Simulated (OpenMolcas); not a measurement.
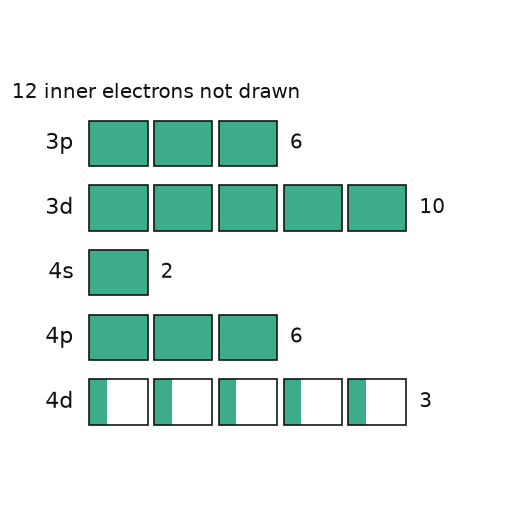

The outer shells of the leading configuration of the lowest level: a box for each of the 2l + 1 orbitals, shaded by the share of the shell that is filled, with the electron count at the right.

# Run report: Ru⁵⁺ complex, multiconfigurational calculation (part 1 of 2)

System: Ru⁵⁺ with 6 ligands (H2O; octahedron, 2.06 Å), with no charges around it.
Method: state-averaged CASSCF, active space 3 electrons in the shell 4d, basis ANO-RCC-VTZP on the metal and ANO-RCC-VDZP on the ligands, DKH2 scalar Hamiltonian, spin-orbit coupling by RASSI with atomic mean-field integrals (OpenMolcas).

### Input file
```
&GATEWAY
Coord
19

Ru 0.0 0.0 0.0
O 2.060000 0.000000 0.000000
H 2.636978 0.779741 0.000000
H 2.636978 -0.779741 0.000000
O 0.000000 2.060000 0.000000
H 0.000000 2.636978 0.779741
H 0.000000 2.636978 -0.779741
O -2.060000 0.000000 0.000000
H -2.636978 0.779741 0.000000
H -2.636978 -0.779741 0.000000
O 0.000000 -2.060000 0.000000
H 0.000000 -2.636978 0.779741
H 0.000000 -2.636978 -0.779741
O 0.000000 0.000000 2.060000
H 0.779741 0.000000 2.636978
H -0.779741 0.000000 2.636978
O 0.000000 0.000000 -2.060000
H 0.779741 0.000000 -2.636978
H -0.779741 0.000000 -2.636978
Basis=Ru.ANO-RCC-VTZP,H.ANO-RCC-VDZP,O.ANO-RCC-VDZP
Group=XYZ
NoMove
AngMom=0.0 0.0 0.0
AMFI
RICD
&SEWARD
&RASSCF
FileOrb=start.orb
Symmetry=1
Spin=4
nActEl=3 0 0
Inactive=24 24
Ras2=5 0
CIRoot=10 10 1
SDav=10
CIMx=300
Iter=150 100
PrWF=0.3
OrbListing=Nothing
MaxOrb=0
LevShft=1.0
>>> COPY $Project.JobIph JOB001
&RASSCF
FileOrb=start.orb
Symmetry=1
Spin=2
nActEl=3 0 0
Inactive=24 24
Ras2=5 0
CIRoot=40 40 1
SDav=40
CIMx=300
Iter=150 100
PrWF=0.3
OrbListing=Nothing
MaxOrb=0
LevShft=1.0
>>> COPY $Project.JobIph JOB002
&RASSI
NrOfJobIphs=2 10 40
1 2 3 4 5 6 7 8 9 10
1 2 3 4 5 6 7 8 9 10 11 12 13 14 15 16 17 18 19 20 21 22 23 24 25 26 27
28 29 30 31 32 33 34 35 36 37 38 39 40
IphNames
JOB001
JOB002
EJob
SpinOrbit
DIPRint=1.0
SOCoupling=1000.0
Subsets=2
Property=9
'ANGMOM' 1 'ANGMOM' 2 'ANGMOM' 3 'MLTPL  1' 1 'MLTPL  1' 2 'MLTPL  1' 3
'AMFI' 1 'AMFI' 2 'AMFI' 3
SOProperty=3
'ANGMOM' 1 'ANGMOM' 2 'ANGMOM' 3
```

The file start.orb holds starting orbitals from an earlier step. A driver script formed the levels outside the program, from RASSI's spin-orbit matrix and the active-space energies, averaged over the components of each term or state.

Hardware: 1 thread of Arm Neoverse V1, 24 GiB of memory available, shared host.

Run as:
```bash
OMP_NUM_THREADS=1 MOLCAS_MEM=2457 MOLCAS_PROJECT=a pymolcas a.inp > a.log  # once for each step of the input, in one work folder
```

### The program's output (extracts)
```
--- SEWARD ---
Basis set label: RU.ANO-RCC...7S6P4D2F1G.

      Electronic valence basis set:
      ------------------
      Associated Effective Charge  44.000000 au
      Associated Actual Charge     44.000000 au
      Nuclear Model: Point charge

      Shell  nPrim  nBasis  Cartesian Spherical Contaminant
         s      21       7        X
         p      18       6        X
         d      13       4                 X
         f       6       2                 X
         g       4       1                 X
                  Relativistic Douglas-Kroll-Hess integrals:
                    - DKH order of Hamiltonian: 2
                    - DKH order of Properties : 0
                  Atomic mean-field integrals
--- RASSCF ---
Wave function specifications:
      -----------------------------

      Number of closed shell electrons          96
      Number of electrons in active shells       3
      Max number of holes in RAS1 space          0
      Max nr of electrons in RAS3 space          0
      Number of inactive orbitals               48
      Number of active orbitals                  5
      Number of secondary orbitals             159
      Spin quantum number                      1.5
      State symmetry                             1
Orbital specifications:
      -----------------------

      Symmetry species                           1   2
                                                ag  au
      Frozen orbitals                            0   0
      Inactive orbitals                         24  24
      Active orbitals                            5   0
      RAS1 orbitals                              0   0
      RAS2 orbitals                              5   0
      RAS3 orbitals                              0   0
      Secondary orbitals                        79  80
      Deleted orbitals                           0   0
      Number of basis functions                108 104
      Number of CSFs                            10
      Number of root(s) required                10
      Iter CI   SX   CI       RASSCF       Energy    max ROT     max BLB   max BLB  Level Ln srch  Step   QN
          iter iter root      energy       change     param      element    value   shift minimum  type update
 Nr of preliminary CI iterations:   1
      Total energies have been shifted. Add                -4000.00 au
        1   1   11    0  -979.35810984    0.00E+00  -1.17E-01*   7  42 2 -3.97E-01*  1.46   0.00    SX    NO
        2   1   11    0  -980.23540866   -8.77E-01* -1.23E-01*  20  27 1  2.58E-01*  1.20   0.00    SX    NO
        3   1   12    0  -980.56565986   -3.30E-01* -9.58E-02   20  27 1  1.88E-01*  0.99   0.00    SX    NO
        4   1   12    0  -980.69851248   -1.33E-01*  5.56E-02   20  27 1  1.05E-01*  0.85   0.00    SX    NO
        5   1   12    0  -980.75010469   -5.16E-02*  5.21E-02   20  27 1  5.38E-02*  0.78   2.24    LS   YES
        6   1   12    0  -980.77314074   -2.30E-02* -3.06E-02   19  45 1  4.16E-02*  0.73   1.33    QN   YES
        7   1   11    0  -980.78455389   -1.14E-02* -2.86E-02   19  45 1  1.96E-02*  0.73   1.60    QN   YES
        8   1   11    0  -980.78931534   -4.76E-03* -2.35E-02   20  27 1 -1.50E-02*  0.72   1.59    QN   YES
        9   1   11    0  -980.79162877   -2.31E-03* -2.59E-02   21  29 1 -1.24E-02*  0.72   1.87    QN   YES
       10   1   11    0  -980.79334714   -1.72E-03*  1.93E-02   21  29 1 -9.29E-03*  0.72   1.76    QN   YES
       11   1   11    0  -980.79430062   -9.53E-04* -8.85E-03   19  30 1  5.55E-03*  0.72   1.47    QN   YES
       12   1   10    0  -980.79457444   -2.74E-04* -2.11E-03   19  30 1  2.92E-03*  0.72   1.34    QN   YES
       13   1    9    0  -980.79462853   -5.41E-05* -1.36E-03   18  26 1 -1.26E-03*  0.72   1.32    QN   YES
       14   1    9    0  -980.79463896   -1.04E-05* -7.43E-04   16  28 1 -5.46E-04*  0.72   1.37    QN   YES
       15   1    8    0  -980.79464146   -2.50E-06* -2.81E-04   19  45 1  2.75E-04*  0.72   1.36    QN   YES
       16   1    7    0  -980.79464198   -5.15E-07* -6.67E-05   19  30 1 -1.39E-04*  0.72   1.26    QN   YES
       17   1    6    0  -980.79464205   -7.15E-08* -3.06E-05   19  30 1 -5.35E-05   0.72   1.28    QN   YES
       18   1    6    0  -980.79464206   -1.21E-08* -1.24E-05   19  30 1 -1.72E-05   0.72   1.30    QN   YES
       19   1    5    0  -980.79464206   -2.18E-09  -4.09E-06   19  45 1 -6.62E-06   0.72   1.19    QN   YES
      Convergence after 19 iterations
       20   1    5    0  -980.79464206   -2.32E-10  -4.09E-06   19  45 1 -1.50E-06   0.72   1.19    QN   YES
      Natural orbitals and occupation numbers for root  1
      sym 1:   1.000000   1.000000   0.000000   1.000000   0.000000
      Natural orbitals and occupation numbers for root  2
      sym 1:   1.000000   0.590577   0.590577   0.409423   0.409423
      Natural orbitals and occupation numbers for root  3
      sym 1:   0.201288   1.000000   0.201288   0.798712   0.798712
::    RASSCF root number  1 Total energy:  -4980.95465770
::    RASSCF root number  2 Total energy:  -4980.83242777
::    RASSCF root number  3 Total energy:  -4980.83242777
::    RASSCF root number  4 Total energy:  -4980.83242777
::    RASSCF root number  5 Total energy:  -4980.79564960
::    RASSCF root number  6 Total energy:  -4980.79564960
::    RASSCF root number  7 Total energy:  -4980.79564960
::    RASSCF root number  8 Total energy:  -4980.70251028
::    RASSCF root number  9 Total energy:  -4980.70251028
::    RASSCF root number 10 Total energy:  -4980.70251028
--- RASSCF ---
Wave function specifications:
      -----------------------------

      Number of closed shell electrons          96
      Number of electrons in active shells       3
      Max number of holes in RAS1 space          0
      Max nr of electrons in RAS3 space          0
      Number of inactive orbitals               48
      Number of active orbitals                  5
      Number of secondary orbitals             159
      Spin quantum number                      0.5
      State symmetry                             1
Orbital specifications:
      -----------------------

      Symmetry species                           1   2
                                                ag  au
      Frozen orbitals                            0   0
      Inactive orbitals                         24  24
      Active orbitals                            5   0
      RAS1 orbitals                              0   0
      RAS2 orbitals                              5   0
      RAS3 orbitals                              0   0
      Secondary orbitals                        79  80
      Deleted orbitals                           0   0
      Number of basis functions                108 104
      Number of CSFs                            40
      Number of root(s) required                40
      Iter CI   SX   CI       RASSCF       Energy    max ROT     max BLB   max BLB  Level Ln srch  Step   QN
          iter iter root      energy       change     param      element    value   shift minimum  type update
 Nr of preliminary CI iterations:   1
      Total energies have been shifted. Add                -4000.00 au
        1   1   11    0  -980.72516992    0.00E+00  -6.10E-03   16  27 1  7.11E-03*  0.71   0.00    SX    NO
        2   1   10    0  -980.72579991   -6.30E-04* -3.53E-03   25  31 1 -3.81E-03*  0.71   0.00    SX    NO
        3   1   10    0  -980.72598356   -1.84E-04* -1.89E-03   24  25 1 -2.64E-03*  0.71   0.00    SX    NO
        4   1    9    0  -980.72605008   -6.65E-05* -1.24E-03   24  25 1 -1.73E-03*  0.71   0.00    SX    NO
        5   1    9    0  -980.72607883   -2.87E-05* -1.84E-03   24  25 1 -1.46E-03*  0.70   2.50    LS   YES
        6   1    8    0  -980.72610132   -2.25E-05* -1.78E-03   24  25 1 -1.06E-03*  0.70   1.43    QN   YES
        7   1    8    0  -980.72611044   -9.12E-06*  1.32E-03   16  27 1 -1.05E-03*  0.70   1.37    QN   YES
        8   1    8    0  -980.72611656   -6.12E-06* -1.19E-03   16  27 1 -7.49E-04*  0.70   1.81    QN   YES
        9   1    8    0  -980.72612052   -3.96E-06* -3.55E-04   16  27 1 -2.84E-04*  0.70   1.24    QN   YES
       10   1    7    0  -980.72612102   -4.99E-07*  6.66E-05   21  30 1  1.43E-04*  0.70   1.28    QN   YES
       11   1    6    0  -980.72612109   -7.00E-08*  3.07E-05   21  30 1  6.04E-05   0.70   1.28    QN   YES
       12   1    5    0  -980.72612110   -9.98E-09   1.14E-05   21  30 1  1.82E-05   0.70   1.28    QN   YES
      Convergence after 12 iterations
       13   1    5    0  -980.72612110   -1.22E-09   1.14E-05   21  30 1  4.01E-06   0.70   1.28    QN   YES
      Natural orbitals and occupation numbers for root  1
      sym 1:   0.994680   0.011069   0.001498   0.990581   1.002172
      Natural orbitals and occupation numbers for root  2
      sym 1:   0.996942   0.001498   0.011069   1.001041   0.989450
      Natural orbitals and occupation numbers for root  3
      sym 1:   1.001872   0.004699   0.003756   0.996208   0.993465
::    RASSCF root number  1 Total energy:  -4980.89830666
::    RASSCF root number  2 Total energy:  -4980.89830666
::    RASSCF root number  3 Total energy:  -4980.88227712
::    RASSCF root number  4 Total energy:  -4980.88227712
::    RASSCF root number  5 Total energy:  -4980.88227712
::    RASSCF root number  6 Total energy:  -4980.85309438
::    RASSCF root number  7 Total energy:  -4980.85309438
::    RASSCF root number  8 Total energy:  -4980.85309438
::    RASSCF root number  9 Total energy:  -4980.78036736
::    RASSCF root number 10 Total energy:  -4980.78036736
::    RASSCF root number 11 Total energy:  -4980.78036736
::    RASSCF root number 12 Total energy:  -4980.77732482
::    RASSCF root number 13 Total energy:  -4980.77370102
::    RASSCF root number 14 Total energy:  -4980.77370102
::    RASSCF root number 15 Total energy:  -4980.77370102
::    RASSCF root number 16 Total energy:  -4980.75919289
::    RASSCF root number 17 Total energy:  -4980.75919289
::    RASSCF root number 18 Total energy:  -4980.75057353
::    RASSCF root number 19 Total energy:  -4980.75057353
::    RASSCF root number 20 Total energy:  -4980.75057353
::    RASSCF root number 21 Total energy:  -4980.73388518
::    RASSCF root number 22 Total energy:  -4980.73388518
::    RASSCF root number 23 Total energy:  -4980.73388518
::    RASSCF root number 24 Total energy:  -4980.70817556
::    RASSCF root number 25 Total energy:  -4980.67291538
::    RASSCF root number 26 Total energy:  -4980.67291538
::    RASSCF root number 27 Total energy:  -4980.66073577
::    RASSCF root number 28 Total energy:  -4980.66073577
::    RASSCF root number 29 Total energy:  -4980.66073577
::    RASSCF root number 30 Total energy:  -4980.65244696
```

(Continued in part 2.) Outcome of the run: converged.

The OpenMolcas run behind this (19 atoms in its input) took 78 s on one thread of Arm Neoverse V1. The machine was shared, so the time is rough.
